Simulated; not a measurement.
Geometry relaxation of AlPH4F2

System: AlPH4F2.
Method: RKS PBE/6-31G*.

The input holds or restrains some coordinates. It belongs to a series of runs on one base structure; here: pulled along the bonds that form and break, towards end B.

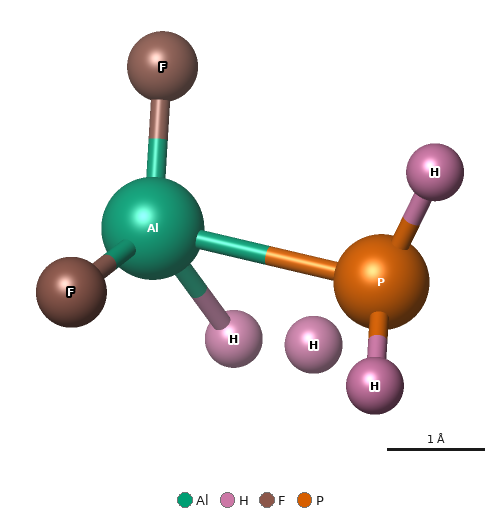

Fig. 1: The structure as given in the input (ball-and-stick view, seen at a tilt). Sticks mark near contacts. Bond lengths as drawn: Al–F 1.69 Å, Al–H 1.91 Å, Al–P 2.58 Å and H–P 1.42 Å.

The input
```yaml
crystal:
  periodic: [false, false, false]
  atoms:
    - { symbol: Al, position_ang: [0.0, 0.0, 0.0] }
    - { symbol: H, position_ang: [0.0, 0.0, 1.91] }
    - { symbol: F, position_ang: [1.4635, 0.0, -0.845] }
    - { symbol: F, position_ang: [-1.4635, 0.0, -0.845] }
    - { symbol: P, position_ang: [0.1078, -2.446, 0.8135] }
    - { symbol: H, position_ang: [-0.6605, -3.268, -0.0528] }
    - { symbol: H, position_ang: [1.4574, -2.8876, 0.8103] }
    - { symbol: H, position_ang: [0.043, -0.9763, 1.965] }
basis:
  gaussian: { orbitals: "6-31G*" }
hamiltonian:
  xc: pbe
relax:
  f_tol: 0.15
  max_steps: 25
  restrain:
    - { distance: [0, 4], at: 2.28, k: 30.0 }
    - { distance: [7, 1], at: 0.66, k: 30.0 }
    - { distance: [0, 1], at: 2.76, k: 30.0 }
    - { distance: [7, 4], at: 2.62, k: 30.0 }
```

Launched with:
```bash
dft run input.yaml --threads 1 --pin off --max-ram 2048MiB --backend cpu --events-out ev --progress --plain --runs-dir out
```

Output
```
The last accepted step is kept in [file] (removed where the run ends without a failure and the disk answers)
Engine: dft, x86_64-unknown-linux-gnu
Functional definition: PBE
  parameter kappa = 0.804
  parameter beta = 0.06672455060314922
  exchange = pbe_x(kappa = kappa, mu = beta*pi^2/3)
  correlation = pbe_c(beta = beta)
854 factors; their error is unknown
mean field evaluation 1: about -21366.6178 eV, gradient 5.2e1 eV
mean field evaluation 2: about -21335.9257 eV, gradient 1.4e2 eV
mean field evaluation 4: about -21371.2332 eV, gradient 8.3e0 eV
mean field evaluation 8: about -21371.3732 eV, gradient 9.7e-2 eV
mean field evaluation 16: about -21371.3407 eV, gradient 6.8e-5 eV
mean field -21371.34065693 eV, -785.3822831270 hartree, gradient 6.8e-5 eV, S^2 0.000000; 0 other end points of the search recorded, 0 dependent functions left out
the calculation of the forces begins
reference -21371.34070413 eV, -785.3822848616 hartree; 25, 25 occupied and 51, 51 virtual orbitals, 854 factors
relax step   1: F+E_penalty+E_count = -21371.34065693 eV  Δ(F+E_penalty+E_count) = +0.000e0 eV  max|allowed force component| = 3.000e0 eV/Å  E_restraint = 22.18985313 eV  max|allowed force component, restraints' pulls added| = 2.789e1 eV/Å  Δτ_max = 0.0000 Å  (26 SCF iters, accepted)
  distance Al 0 - P 4 = 2.5800 Å
  distance H 7 - H 1 = 0.9788 Å
  distance Al 0 - H 1 = 1.9100 Å
  distance H 7 - P 4 = 1.8682 Å
these checks for a lower state are left out or cut short: starts, cluster_reference, orbital_swaps, neighbouring_geometries, increment
854 factors; their error is unknown
mean field -21371.74423985 eV, -785.3971145260 hartree, gradient 1.9e-5 eV, S^2 0.000000; 0 other end points of the search recorded, 0 dependent functions left out
the calculation of the forces begins
reference -21371.74428668 eV, -785.3971162469 hartree; 25, 25 occupied and 51, 51 virtual orbitals, 854 factors
relax step   2: F+E_penalty+E_count = -21371.74423985 eV  Δ(F+E_penalty+E_count) = -4.036e-1 eV  max|allowed force component| = 2.932e0 eV/Å  E_restraint = 8.50962157 eV  max|allowed force component, restraints' pulls added| = 1.575e1 eV/Å  Δτ_max = 0.1939 Å  (33 SCF iters, accepted)
  distance Al 0 - P 4 = 2.4971 Å
  distance H 7 - H 1 = 0.7866 Å
  distance Al 0 - H 1 = 2.2303 Å
  distance H 7 - P 4 = 2.1471 Å
these checks for a lower state are left out or cut short: starts, cluster_reference, orbital_swaps, neighbouring_geometries, increment
854 factors; their error is unknown
mean field evaluation 32: about -21372.0663 eV, gradient 5.4e-6 eV
mean field -21372.06631315 eV, -785.4089505016 hartree, gradient 5.4e-6 eV, S^2 0.000000; 0 other end points of the search recorded, 0 dependent functions left out
the calculation of the forces begins
reference -21372.06636019 eV, -785.4089522302 hartree; 25, 25 occupied and 51, 51 virtual orbitals, 854 factors
relax step   3: F+E_penalty+E_count = -21372.06631315 eV  Δ(F+E_penalty+E_count) = -3.221e-1 eV  max|allowed force component| = 3.292e0 eV/Å  E_restraint = 1.83394726 eV  max|allowed force component, restraints' pulls added| = 7.396e0 eV/Å  Δτ_max = 0.1946 Å  (33 SCF iters, accepted)
  distance Al 0 - P 4 = 2.3878 Å
  distance H 7 - H 1 = 0.6938 Å
  distance Al 0 - H 1 = 2.5219 Å
  distance H 7 - P 4 = 2.3901 Å
these checks for a lower state are left out or cut short: starts, cluster_reference, orbital_swaps, neighbouring_geometries, increment
854 factors; their error is unknown
mean field -21372.64605235 eV, -785.4302555240 hartree, gradient 9.1e-6 eV, S^2 0.000000; 0 other end points of the search recorded, 0 dependent functions left out
the calculation of the forces begins
reference -21372.64609989 eV, -785.4302572712 hartree; 25, 25 occupied and 51, 51 virtual orbitals, 854 factors
relax step   4: F+E_penalty+E_count = -21372.64605235 eV  Δ(F+E_penalty+E_count) = -5.797e-1 eV  max|allowed force component| = 3.155e0 eV/Å  E_restraint = 0.10076066 eV  max|allowed force component, restraints' pulls added| = 2.438e0 eV/Å  Δτ_max = 0.1994 Å  (32 SCF iters, accepted)
  distance Al 0 - P 4 = 2.2920 Å
  distance H 7 - H 1 = 0.6884 Å
  distance Al 0 - H 1 = 2.7363 Å
  distance H 7 - P 4 = 2.5479 Å
these checks for a lower state are left out or cut short: starts, cluster_reference, orbital_swaps, neighbouring_geometries, increment
854 factors; their error is unknown
mean field -21373.23826333 eV, -785.4520188761 hartree, gradient 7.9e-6 eV, S^2 0.000000; 0 other end points of the search recorded, 0 dependent functions left out
the calculation of the forces begins
reference -21373.23831012 eV, -785.4520205957 hartree; 25, 25 occupied and 51, 51 virtual orbitals, 854 factors
relax step   5: F+E_penalty+E_count = -21373.23826333 eV  Δ(F+E_penalty+E_count) = -5.922e-1 eV  max|allowed force component| = 1.773e0 eV/Å  E_restraint = 0.08805055 eV  max|allowed force component, restraints' pulls added| = 2.217e0 eV/Å  Δτ_max = 0.1913 Å  (31 SCF iters, accepted)
  distance Al 0 - P 4 = 2.2916 Å
  distance H 7 - H 1 = 0.7124 Å
  distance Al 0 - H 1 = 2.8124 Å
  distance H 7 - P 4 = 2.6355 Å
these checks for a lower state are left out or cut short: starts, cluster_reference, orbital_swaps, neighbouring_geometries, increment
854 factors; their error is unknown
mean field -21373.36571396 eV, -785.4567026006 hartree, gradient 2.3e-5 eV, S^2 0.000000; 0 other end points of the search recorded, 0 dependent functions left out
the calculation of the forces begins
reference -21373.36576108 eV, -785.4567043321 hartree; 25, 25 occupied and 51, 51 virtual orbitals, 854 factors
relax step   6: F+E_penalty+E_count = -21373.36571396 eV  Δ(F+E_penalty+E_count) = -1.275e-1 eV  max|allowed force component| = 1.638e0 eV/Å  E_restraint = 0.04981916 eV  max|allowed force component, restraints' pulls added| = 4.085e-1 eV/Å  Δτ_max = 0.1996 Å  (28 SCF iters, accepted)
  distance Al 0 - P 4 = 2.2846 Å
  distance H 7 - H 1 = 0.7155 Å
  distance Al 0 - H 1 = 2.7711 Å
  distance H 7 - P 4 = 2.6297 Å
these checks for a lower state are left out or cut short: starts, cluster_reference, orbital_swaps, neighbouring_geometries, increment
854 factors; their error is unknown
mean field -21373.38576850 eV, -785.4574395912 hartree, gradient 2.5e-5 eV, S^2 0.000000; 0 other end points of the search recorded, 0 dependent functions left out
the calculation of the forces begins
reference -21373.38581546 eV, -785.4574413169 hartree; 25, 25 occupied and 51, 51 virtual orbitals, 854 factors
relax step   7: F+E_penalty+E_count = -21373.38576850 eV  Δ(F+E_penalty+E_count) = -2.005e-2 eV  max|allowed force component| = 1.648e0 eV/Å  E_restraint = 0.04903032 eV  max|allowed force component, restraints' pulls added| = 1.638e-1 eV/Å  Δτ_max = 0.0876 Å  (26 SCF iters, accepted)
  distance Al 0 - P 4 = 2.2909 Å
  distance H 7 - H 1 = 0.7153 Å
  distance Al 0 - H 1 = 2.7636 Å
  distance H 7 - P 4 = 2.6289 Å
these checks for a lower state are left out or cut short: starts, cluster_reference, orbital_swaps, neighbouring_geometries, increment
854 factors; their error is unknown
mean field evaluation 64: about -21373.4188 eV, gradient 1.2e-3 eV
mean field -21373.38547558 eV, -785.4574288266 hartree, gradient 7.5e-6 eV, S^2 0.000000; 0 other end points of the search recorded, 0 dependent functions left out
the calculation of the forces begins
reference -21373.38552248 eV, -785.4574305501 hartree; 25, 25 occupied and 51, 51 virtual orbitals, 854 factors
relax step   8: F+E_penalty+E_count = -21373.38547558 eV  Δ(F+E_penalty+E_count) = +2.929e-4 eV  max|allowed force component| = 1.762e0 eV/Å  E_restraint = 0.04451004 eV  max|allowed force component, restraints' pulls added| = 1.749e-1 eV/Å  Δτ_max = 0.0300 Å  (28 SCF iters, accepted)
  distance Al 0 - P 4 = 2.2907 Å
  distance H 7 - H 1 = 0.7126 Å
  distance Al 0 - H 1 = 2.7628 Å
  distance H 7 - P 4 = 2.6290 Å
these checks for a lower state are left out or cut short: starts, cluster_reference, orbital_swaps, neighbouring_geometries, increment
854 factors; their error is unknown
mean field -21373.39884553 eV, -785.4579201630 hartree, gradient 8.1e-6 eV, S^2 0.000000; 0 other end points of the search recorded, 0 dependent functions left out
the calculation of the forces begins
reference -21373.39889239 eV, -785.4579218853 hartree; 25, 25 occupied and 51, 51 virtual orbitals, 854 factors
relax step   9: F+E_penalty+E_count = -21373.39884553 eV  Δ(F+E_penalty+E_count) = -1.337e-2 eV  max|allowed force component| = 1.573e0 eV/Å  E_restraint = 0.05253890 eV  max|allowed force component, restraints' pulls added| = 8.620e-2 eV/Å  Δτ_max = 0.0802 Å  (28 SCF iters, accepted)
```

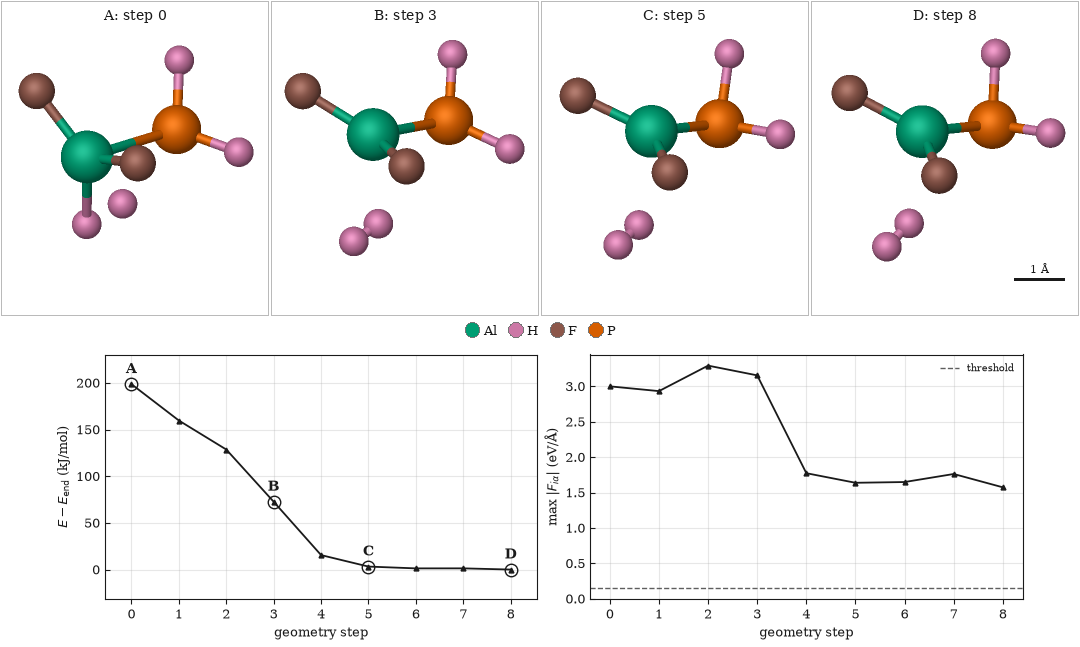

Fig. 2: Frames of the restrained relaxation (ball-and-stick view, seen at a tilt) above the curves, on which the letters mark them (the first geometry is step 0 here and step 1 in the log).

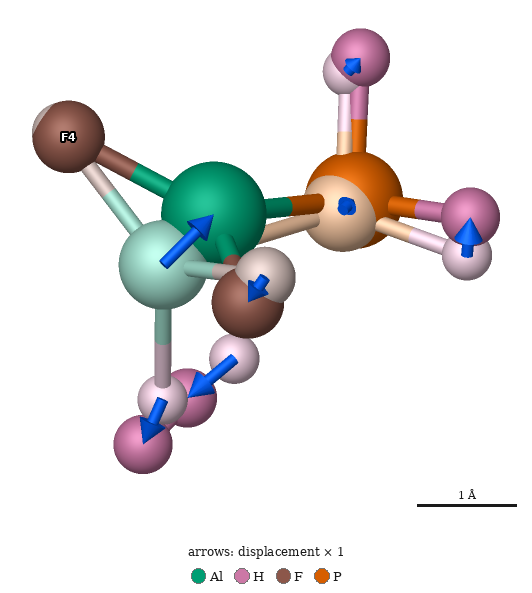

Fig. 3: Start (faint) and end (solid) with the displacements as blue arrows, at true length (ball-and-stick view, seen at a tilt). The two geometries are laid on each other by the best rigid fit. The energy falls by 198.6 kJ/mol in 8 geometry steps. The largest force component goes from 3 to 1.6 eV/Å. Al1 moves most after the best rigid fit: 0.73 Å. By element the largest moves are Al 0.73 Å, H 0.64 Å, F 0.31 Å, P 0.22 Å. Distances before and after: Al1–H2 1.910 → 2.761 Å, Al1–P5 2.580 → 2.292 Å, H2–H8 0.979 → 0.716 Å, P5–H6 1.420 → 1.441 Å. New bonds form: H2–H8 (0.98 → 0.72 Å). Among the angles that change: F3–Al1–P5 97.0° → 123.1°, F4–Al1–P5 101.2° → 120.2°, H6–P5–H7 109.4° → 93.8°. (Atoms are counted from 1 in the order of the input.)

```
  distance Al 0 - P 4 = 2.2919 Å
  distance H 7 - H 1 = 0.7164 Å
  distance Al 0 - H 1 = 2.7611 Å
  distance H 7 - P 4 = 2.6335 Å
854 factors; their error is unknown
mean field -21373.39884553 eV, -785.4579201630 hartree, gradient 8.1e-6 eV, S^2 0.000000; 1 other end points of the search recorded, 0 dependent functions left out
the calculation of the forces begins
reference -21373.39889239 eV, -785.4579218853 hartree; 25, 25 occupied and 51, 51 virtual orbitals, 854 factors
Total energy: -21373.39889239 eV, -785.4579218853 hartree
Atom 0 at     0.044215    -0.660199    -0.282831 Å, force    -0.015275     0.350204    -0.217452 eV/Å
Atom 1 at     0.055363     0.304575     2.304173 Å, force     0.162239     1.573353     0.316941 eV/Å
Atom 2 at     1.429432     0.220055    -0.586560 Å, force    -0.060824    -0.045064     0.026292 eV/Å
Atom 3 at    -1.394970     0.002831    -0.808201 Å, force     0.069109    -0.026235     0.029121 eV/Å
Atom 4 at     0.052082    -2.664494     0.828689 Å, force     0.030603    -0.584488    -0.063282 eV/Å
Atom 5 at    -0.598091    -3.374196    -0.243532 Å, force     0.022947     0.027770     0.051522 eV/Å
Atom 6 at     1.375655    -3.012864     0.383769 Å, force    -0.038126     0.015059     0.015307 eV/Å
Atom 7 at    -0.015985    -0.393609     2.160493 Å, force    -0.170674    -1.310600    -0.158449 eV/Å
Dipole moment:     0.071720    -0.280807     0.061015 e Å
```

Trajectory as extended XYZ (Å, eV, eV/Å), 9 frames, from step=1 to step=9
```
8
Properties=species:S:1:pos:R:3:forces:R:3 step=1 energy=-21371.34066
Al    0.0000    0.0000    0.0000    0.3509  -2.9997  -0.5531
H     0.0000    0.0000    1.9100    0.1548  -0.0870   0.0498
F     1.4635    0.0000   -0.8450   -0.3298   0.9752   0.3471
F    -1.4635    0.0000   -0.8450    0.3365   0.7475   0.5128
P     0.1078   -2.4460    0.8135   -0.0538   1.6704  -0.1488
H    -0.6605   -3.2680   -0.0528    0.1315  -0.5553   0.2139
H     1.4574   -2.8876    0.8103   -0.0533  -0.3613  -0.3118
H     0.0430   -0.9763    1.9650   -0.5369   0.6101  -0.1098
8
Properties=species:S:1:pos:R:3:forces:R:3 step=2 energy=-21371.74424
Al    0.0049   -0.1126   -0.1266    0.2330  -2.9323  -0.0381
H     0.0030   -0.0262    2.1021    0.0968   0.8026   0.0468
F     1.4837    0.0123   -0.8643    0.2927   1.0139  -0.0883
F    -1.4807    0.0094   -0.8606   -0.1607   0.7432   0.1238
P     0.1162   -2.4663    0.7001   -0.2521   2.2166   1.5047
H    -0.6687   -3.2882   -0.0644   -0.1090  -1.2105  -0.9956
H     1.4601   -2.8948    0.8041    0.1272  -0.4683  -0.6909
H     0.0293   -0.8116    2.0656   -0.2278  -0.1652   0.1375
8
Properties=species:S:1:pos:R:3:forces:R:3 step=3 energy=-21372.06631
Al    0.0111   -0.2592   -0.2544    0.1119  -2.7378  -0.0664
H     0.0030    0.0035    2.2538    0.0031   3.2924   0.3766
F     1.5023    0.0373   -0.8761    0.5146   1.1133  -0.1678
F    -1.4941    0.0279   -0.8668   -0.2762   0.7534   0.0231
P     0.1129   -2.4796    0.6178    0.0777   2.0318   2.1293
H    -0.6691   -3.3164   -0.0980   -0.3604  -1.3886  -1.3777
H     1.4596   -2.9037    0.7830   -0.0466  -0.3343  -0.7616
H     0.0219   -0.6877    2.1968   -0.0241  -2.7301  -0.1555
8
Properties=species:S:1:pos:R:3:forces:R:3 step=4 energy=-21372.64605
Al    0.0174   -0.4341   -0.3499    0.3520  -0.8321  -0.9134
H     0.0053    0.0825    2.3372    0.0102   3.1548   0.3136
F     1.5314    0.1020   -0.8707   -0.7805   0.4379   0.2999
F    -1.5097    0.0687   -0.8530    0.7040   0.2262   0.2844
P     0.0945   -2.5144    0.6091   -0.0333   1.1177   1.9667
H    -0.6620   -3.3597   -0.1522   -0.1345  -1.0681  -1.1037
H     1.4543   -2.9184    0.7419   -0.1131  -0.2845  -0.7186
H     0.0165   -0.6045    2.2937   -0.0048  -2.7520  -0.1291
8
Properties=species:S:1:pos:R:3:forces:R:3 step=5 energy=-21373.23826
Al    0.0474   -0.5998   -0.4407   -0.2086  -1.2048   0.5327
H     0.0326    0.2000    2.2555    0.1164   1.7730  -0.1090
F     1.4170    0.1994   -0.7610    1.2969   0.8402  -0.3502
F    -1.3867    0.1040   -0.7498   -1.0465   0.5727  -0.3422
P     0.0153   -2.5749    0.7209    0.0329  -0.3258   0.5620
H    -0.5801   -3.4367   -0.2440    0.2109  -0.1476  -0.2478
H     1.4031   -2.9649    0.6229   -0.3062  -0.0244  -0.3163
H    -0.0009   -0.5050    2.3522   -0.0959  -1.4831   0.2708
8
Properties=species:S:1:pos:R:3:forces:R:3 step=6 energy=-21373.36571
Al    0.0669   -0.6175   -0.3392   -0.1201   0.1157  -0.2673
H     0.0482    0.2646    2.2877    0.2660   1.6376   0.0784
F     1.4533    0.2224   -0.7086    0.0707   0.0676   0.0325
F    -1.3902    0.0571   -0.7732   -0.0352   0.0995  -0.0387
P     0.0334   -2.6049    0.7870    0.2165  -0.7674   0.2203
H    -0.5610   -3.4426   -0.2093   -0.1266   0.1037  -0.1372
H     1.3663   -3.0158    0.4335   -0.0210   0.1073   0.0559
H    -0.0692   -0.4412    2.2781   -0.2504  -1.3639   0.0562
8
Properties=species:S:1:pos:R:3:forces:R:3 step=7 energy=-21373.38577
Al    0.0455   -0.6485   -0.3239    0.1626   0.3476  -0.1583
H     0.0329    0.2799    2.2791    0.1733   1.6481   0.1547
F     1.4390    0.2016   -0.6804   -0.1105  -0.0510   0.0337
F    -1.3991    0.0567   -0.7630    0.0109  -0.0264  -0.0116
P     0.0573   -2.6388    0.8104   -0.1335  -0.5674   0.0579
H    -0.5771   -3.3692   -0.2546    0.0563  -0.0232   0.0267
H     1.3906   -3.0295    0.4557    0.0113   0.0376  -0.0999
H    -0.0413   -0.4301    2.2326   -0.1703  -1.3652  -0.0032
8
Properties=species:S:1:pos:R:3:forces:R:3 step=8 energy=-21373.38548
Al    0.0496   -0.6498   -0.3131    0.1006   0.3188  -0.1593
H     0.0303    0.2868    2.2859    0.1791   1.7617   0.2293
F     1.4404    0.2039   -0.6643   -0.0720  -0.0315   0.0260
F    -1.3969    0.0481   -0.7573    0.0092  -0.0125  -0.0154
P     0.0583   -2.6450    0.8123   -0.0911  -0.5742   0.0527
H    -0.5811   -3.3739   -0.2503    0.0396  -0.0079   0.0190
H     1.3880   -3.0305    0.4376    0.0120   0.0315  -0.0752
H    -0.0408   -0.4176    2.2053   -0.1774  -1.4858  -0.0771
8
Properties=species:S:1:pos:R:3:forces:R:3 step=9 energy=-21373.39885
Al    0.0442   -0.6602   -0.2828   -0.0153   0.3502  -0.2175
H     0.0554    0.3046    2.3042    0.1622   1.5734   0.3169
F     1.4294    0.2201   -0.5866   -0.0608  -0.0451   0.0263
F    -1.3950    0.0028   -0.8082    0.0691  -0.0262   0.0291
P     0.0521   -2.6645    0.8287    0.0306  -0.5845  -0.0633
H    -0.5981   -3.3742   -0.2435    0.0229   0.0278   0.0515
H     1.3757   -3.0129    0.3838   -0.0381   0.0151   0.0153
H    -0.0160   -0.3936    2.1605   -0.1707  -1.3106  -0.1584
```

Summary

- outcome: converged under the restraints of the input
- total energy: −21373.3989 eV
- mean-field energy: −21373.3989 eV
- largest force (length of the vector) at the end, held atoms and coordinates included: 1.613 eV/Å
- hardware: 1 thread of AMD EPYC (Zen 3), 32 GiB of memory available, shared host
- wall time: 31 s
- peak memory: 0.15 GiB
